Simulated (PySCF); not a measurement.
**NH3: NMR shifts at several levels of theory**

Aim: compute the NMR shifts of NH3 (`N`) at several levels, and see how far they spread and what each costs.

Programs: PySCF 2.14.0, with density-fitted response routines of our own. Each step states its level of theory. These are calculated values for one molecule in the gas phase, unless marked as measured. Atoms are numbered from 0 throughout.

### Step 1. The molecule as given

4 atoms, charge 0, multiplicity 1; geometry from: GFN2-xTB.

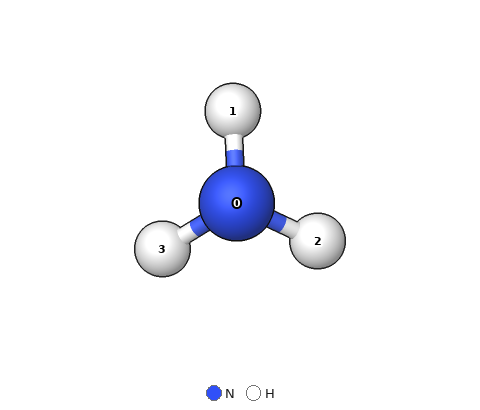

As it starts; nitrogen blue, hydrogen white, atoms numbered.

### Step 2. NMR shieldings: PBE0/pcJ-1

What the job is given:

```
{"job": {"kind": "nmr", "xc": "PBE0", "basis": "pcJ-1", "pop": false}, "charge": 0, "multiplicity": 1}
N      0.005567     0.002694     0.269341
H      0.924501    -0.196064    -0.106804
H     -0.630350    -0.700539    -0.086466
H     -0.289484     0.898682    -0.098925
```

Method: GIAO PBE0/pcJ-1 NMR shielding, non-relativistic, gas phase.

Command:

```console
> OMP_NUM_THREADS=1 python probes_run.py task.json out
```

The driver reads the jobs from task.json and runs them one after another.

Output:

```text
coarse grid: 2928 points
cycle   1  E = -56.4583977080  dE = -9.219e-02  |g| = 3.757e-01  |ddm| = 1.176e+00
cycle   2  E = -56.4444430736  dE =  1.395e-02  |g| = 4.668e-01  |ddm| = 4.743e-01
cycle   3  E = -56.4884643081  dE = -4.402e-02  |g| = 1.866e-02  |ddm| = 2.540e-01
cycle   4  E = -56.4885190206  dE = -5.471e-05  |g| = 3.189e-03  |ddm| = 1.244e-02
cycle   5  E = -56.4885207633  dE = -1.743e-06  |g| = 1.591e-04  |ddm| = 1.784e-03
final grid: 27112 points
cycle   6  E = -56.4908052945  dE = -1.171e-05  |g| = 5.690e-03  |ddm| = 6.966e-03
cycle   7  E = -56.4908013372  dE =  3.957e-06  |g| = 7.374e-03  |ddm| = 6.676e-03
cycle   8  E = -56.4908118117  dE = -1.047e-05  |g| = 9.439e-05  |ddm| = 3.676e-03
cycle   9  E = -56.4908118135  dE = -1.828e-09  |g| = 1.502e-05  |ddm| = 6.013e-05
cycle  10  E = -56.4908118136  dE = -5.797e-11  |g| = 2.974e-06  |ddm| = 1.948e-05
converged SCF energy = -56.4908118136

GIAO shielding tensors (ppm)
atom      isotropic    diamagn.    paramagn.     s11        s22        s33       span
  0 N      268.862     316.867     -48.005    229.274    288.646    288.667     59.393
  1 H       31.886      30.660       1.227     26.030     26.782     42.847     16.818
  2 H       31.883      30.660       1.223     26.028     26.779     42.842     16.815
  3 H       31.884      30.659       1.225     26.029     26.779     42.844     16.815
```

Run time: 0.6 s. Hardware: 1 thread, shared host.

Shifts follow as δ = σ(reference) − σ, with reference shieldings (ppm) from runs at the same level and on the same kind of geometry: 1H TMS 31.82, 15N NH3 268.9. The references are single molecules in the gas phase, so shifts against H2O, NH3, PH3, H3PO4 or CFCl3 are not on the usual liquid scales and can be off by tens of ppm. This molecule is itself the reference for 15N, where its shift is zero by definition. Atoms listed in one row are averaged.

```tsv
atoms	environment	σ (ppm)	δ (ppm)
H1, H2, H3	hydrogen on a nitrogen	31.88	-0.07
N0	nitrogen bonded to 3 H	268.9	0.0
```

### Step 3. NMR shieldings: PBE0/3-21G

What the job is given:

```
{"job": {"kind": "nmr", "xc": "PBE0", "basis": "3-21G", "pop": false}, "charge": 0, "multiplicity": 1}
N      0.005567     0.002694     0.269341
H      0.924501    -0.196064    -0.106804
H     -0.630350    -0.700539    -0.086466
H     -0.289484     0.898682    -0.098925
```

Method: GIAO PBE0/3-21G NMR shielding, non-relativistic, gas phase.

Output:

```text
coarse grid: 2928 points
cycle   1  E = -56.1365871609  dE = -9.917e-02  |g| = 3.393e-01  |ddm| = 1.439e+00
cycle   2  E = -56.1333467957  dE =  3.240e-03  |g| = 3.749e-01  |ddm| = 4.874e-01
cycle   3  E = -56.1618171062  dE = -2.847e-02  |g| = 4.939e-03  |ddm| = 2.498e-01
cycle   4  E = -56.1618229330  dE = -5.827e-06  |g| = 5.734e-04  |ddm| = 5.660e-03
final grid: 27112 points
cycle   5  E = -56.1594641371  dE = -4.516e-06  |g| = 4.008e-03  |ddm| = 5.099e-03
cycle   6  E = -56.1594632830  dE =  8.541e-07  |g| = 4.617e-03  |ddm| = 5.844e-03
cycle   7  E = -56.1594674546  dE = -4.172e-06  |g| = 5.318e-05  |ddm| = 2.848e-03
cycle   8  E = -56.1594674561  dE = -1.499e-09  |g| = 2.536e-06  |ddm| = 1.808e-04
cycle   9  E = -56.1594674561  dE = -7.574e-12  |g| = 1.733e-07  |ddm| = 1.683e-05
converged SCF energy = -56.1594674561

GIAO shielding tensors (ppm)
atom      isotropic    diamagn.    paramagn.     s11        s22        s33       span
  0 N      269.130     314.752     -45.621    241.548    282.909    282.934     41.387
  1 H       33.592      30.779       2.814     27.837     29.450     43.489     15.652
  2 H       33.590      30.777       2.813     27.836     29.448     43.484     15.648
  3 H       33.590      30.777       2.813     27.837     29.449     43.486     15.649
```

Wall time 0.2 s (1 thread, shared host).

This run: δ N0 0.0, H1 -0.32 ppm (means over like atoms).

### Step 4. NMR shieldings: PBE0/6-311G**

What the job is given:

```
{"job": {"kind": "nmr", "xc": "PBE0", "basis": "6-311G**", "pop": false}, "charge": 0, "multiplicity": 1}
N      0.005567     0.002694     0.269341
H      0.924501    -0.196064    -0.106804
H     -0.630350    -0.700539    -0.086466
H     -0.289484     0.898682    -0.098925
```

With the program's defaults for keys left out, this is: GIAO PBE0/6-311G** NMR shielding, non-relativistic, gas phase.

Output:

```text
coarse grid: 2928 points
cycle   1  E = -56.4769476739  dE = -7.937e-02  |g| = 3.842e-01  |ddm| = 1.132e+00
cycle   2  E = -56.4613132386  dE =  1.563e-02  |g| = 4.808e-01  |ddm| = 4.891e-01
cycle   3  E = -56.5087811332  dE = -4.747e-02  |g| = 1.721e-02  |ddm| = 2.629e-01
cycle   4  E = -56.5088344238  dE = -5.329e-05  |g| = 2.838e-03  |ddm| = 1.576e-02
cycle   5  E = -56.5088359286  dE = -1.505e-06  |g| = 1.679e-04  |ddm| = 2.112e-03
final grid: 27112 points
cycle   6  E = -56.5037811868  dE = -6.668e-06  |g| = 5.324e-03  |ddm| = 7.735e-03
cycle   7  E = -56.5037778198  dE =  3.367e-06  |g| = 6.765e-03  |ddm| = 6.126e-03
cycle   8  E = -56.5037867538  dE = -8.934e-06  |g| = 6.622e-05  |ddm| = 3.403e-03
cycle   9  E = -56.5037867551  dE = -1.288e-09  |g| = 1.819e-05  |ddm| = 7.596e-05
cycle  10  E = -56.5037867552  dE = -1.027e-10  |g| = 2.446e-06  |ddm| = 2.927e-05
converged SCF energy = -56.5037867552

GIAO shielding tensors (ppm)
atom      isotropic    diamagn.    paramagn.     s11        s22        s33       span
  0 N      274.563     314.057     -39.494    233.605    295.032    295.052     61.447
  1 H       32.327      30.859       1.468     26.623     27.664     42.695     16.072
  2 H       32.324      30.858       1.465     26.621     27.660     42.690     16.069
  3 H       32.325      30.858       1.467     26.622     27.661     42.692     16.070
```

Wall time 0.4 s (1 thread, shared host).

Key values: δ N0 0.0, H1 -0.24 ppm (means over like atoms).

### Step 5. Nuclear shieldings: PBE0/6-31++G**

What the job is given:

```
{"job": {"kind": "nmr", "xc": "PBE0", "basis": "6-31++G**", "pop": false}, "charge": 0, "multiplicity": 1}
N      0.005567     0.002694     0.269341
H      0.924501    -0.196064    -0.106804
H     -0.630350    -0.700539    -0.086466
H     -0.289484     0.898682    -0.098925
```

With the program's defaults for keys left out, this is: GIAO PBE0/6-31++G** NMR shielding, non-relativistic, gas phase.

Output:

```text
coarse grid: 2928 points
cycle   1  E = -56.4761149143  dE = -9.013e-02  |g| = 3.587e-01  |ddm| = 1.365e+00
cycle   2  E = -56.4539926106  dE =  2.212e-02  |g| = 4.781e-01  |ddm| = 6.007e-01
cycle   3  E = -56.5053829887  dE = -5.139e-02  |g| = 1.882e-02  |ddm| = 3.250e-01
cycle   4  E = -56.5054637530  dE = -8.076e-05  |g| = 1.839e-03  |ddm| = 2.396e-02
cycle   5  E = -56.5054644095  dE = -6.565e-07  |g| = 3.845e-04  |ddm| = 1.914e-03
final grid: 27112 points
cycle   6  E = -56.4945681935  dE = -3.585e-06  |g| = 5.613e-03  |ddm| = 7.268e-03
cycle   7  E = -56.4945625307  dE =  5.663e-06  |g| = 7.663e-03  |ddm| = 8.107e-03
cycle   8  E = -56.4945752402  dE = -1.271e-05  |g| = 8.959e-05  |ddm| = 4.608e-03
cycle   9  E = -56.4945752422  dE = -2.011e-09  |g| = 2.369e-05  |ddm| = 8.436e-05
cycle  10  E = -56.4945752423  dE = -1.648e-10  |g| = 1.271e-06  |ddm| = 4.505e-05
converged SCF energy = -56.4945752423

GIAO shielding tensors (ppm)
atom      isotropic    diamagn.    paramagn.     s11        s22        s33       span
  0 N      272.831     318.813     -45.983    243.724    287.375    287.393     43.669
  1 H       31.701      30.605       1.096     26.070     26.859     42.174     16.104
  2 H       31.698      30.605       1.092     26.068     26.855     42.170     16.101
  3 H       31.699      30.605       1.094     26.069     26.856     42.171     16.102
```

Run time: 0.5 s. Hardware: 1 thread, shared host.

Key values: δ N0 0.0, H1 0.15 ppm (means over like atoms).

### Step 6. NMR shieldings: PBE0/def2-SVPD

What the job is given:

```
{"job": {"kind": "nmr", "xc": "PBE0", "basis": "def2-SVPD", "pop": false}, "charge": 0, "multiplicity": 1}
N      0.005567     0.002694     0.269341
H      0.924501    -0.196064    -0.106804
H     -0.630350    -0.700539    -0.086466
H     -0.289484     0.898682    -0.098925
```

Method: GIAO PBE0/def2-SVPD NMR shielding, non-relativistic, gas phase.

Output:

```text
coarse grid: 2928 points
cycle   1  E = -56.4239767862  dE = -9.691e-02  |g| = 3.460e-01  |ddm| = 1.800e+00
cycle   2  E = -56.4027667183  dE =  2.121e-02  |g| = 4.682e-01  |ddm| = 1.076e+00
cycle   3  E = -56.4515863163  dE = -4.882e-02  |g| = 1.513e-02  |ddm| = 5.255e-01
cycle   4  E = -56.4516357983  dE = -4.948e-05  |g| = 2.178e-03  |ddm| = 1.325e-02
cycle   5  E = -56.4516367776  dE = -9.793e-07  |g| = 3.057e-04  |ddm| = 4.679e-03
final grid: 27112 points
cycle   6  E = -56.4534454543  dE = -3.858e-06  |g| = 5.362e-03  |ddm| = 1.669e-02
cycle   7  E = -56.4534403719  dE =  5.082e-06  |g| = 7.276e-03  |ddm| = 1.276e-02
cycle   8  E = -56.4534517094  dE = -1.134e-05  |g| = 7.327e-05  |ddm| = 7.649e-03
cycle   9  E = -56.4534517107  dE = -1.305e-09  |g| = 1.983e-05  |ddm| = 1.052e-04
cycle  10  E = -56.4534517108  dE = -1.088e-10  |g| = 1.319e-06  |ddm| = 2.522e-05
converged SCF energy = -56.4534517108

GIAO shielding tensors (ppm)
atom      isotropic    diamagn.    paramagn.     s11        s22        s33       span
  0 N      269.214     297.909     -28.695    240.327    283.649    283.666     43.339
  1 H       31.766      29.909       1.857     26.238     27.243     41.816     15.578
  2 H       31.762      29.909       1.853     26.236     27.240     41.811     15.575
  3 H       31.763      29.909       1.854     26.237     27.240     41.813     15.576
```

Run time: 0.5 s. Hardware: 1 thread, shared host.

This run: δ N0 0.0, H1 0.11 ppm (means over like atoms).

### Step 7. NMR shieldings: PBE0/def2-TZVPP

What the job is given:

```
{"job": {"kind": "nmr", "xc": "PBE0", "basis": "def2-TZVPP", "pop": false}, "charge": 0, "multiplicity": 1}
N      0.005567     0.002694     0.269341
H      0.924501    -0.196064    -0.106804
H     -0.630350    -0.700539    -0.086466
H     -0.289484     0.898682    -0.098925
```

Method: GIAO PBE0/def2-TZVPP NMR shielding, non-relativistic, gas phase.

Output:

```text
coarse grid: 2928 points
cycle   1  E = -56.4894513766  dE = -9.188e-02  |g| = 3.769e-01  |ddm| = 1.134e+00
cycle   2  E = -56.4676300565  dE =  2.182e-02  |g| = 5.044e-01  |ddm| = 5.351e-01
cycle   3  E = -56.5207179509  dE = -5.309e-02  |g| = 1.585e-02  |ddm| = 2.955e-01
cycle   4  E = -56.5207651083  dE = -4.716e-05  |g| = 3.239e-03  |ddm| = 1.148e-02
cycle   5  E = -56.5207671290  dE = -2.021e-06  |g| = 2.689e-04  |ddm| = 2.465e-03
final grid: 27112 points
cycle   6  E = -56.5157347503  dE = -1.395e-05  |g| = 5.565e-03  |ddm| = 1.913e-02
cycle   7  E = -56.5157301892  dE =  4.561e-06  |g| = 7.340e-03  |ddm| = 6.357e-03
cycle   8  E = -56.5157407930  dE = -1.060e-05  |g| = 1.298e-04  |ddm| = 3.774e-03
cycle   9  E = -56.5157407967  dE = -3.692e-09  |g| = 2.923e-05  |ddm| = 1.047e-04
cycle  10  E = -56.5157407969  dE = -2.320e-10  |g| = 3.701e-06  |ddm| = 4.326e-05
converged SCF energy = -56.5157407969

GIAO shielding tensors (ppm)
atom      isotropic    diamagn.    paramagn.     s11        s22        s33       span
  0 N      266.200     312.785     -46.586    232.963    282.809    282.827     49.863
  1 H       31.730      30.848       0.883     26.052     26.877     42.262     16.209
  2 H       31.727      30.847       0.880     26.050     26.873     42.257     16.207
  3 H       31.728      30.846       0.882     26.051     26.874     42.258     16.207
```

Run time: 0.8 s. Hardware: 1 thread, shared host.

In short: σ N0 266.2, H1 31.73 ppm (means over like atoms).

(Part 1 of 2 ends here.)
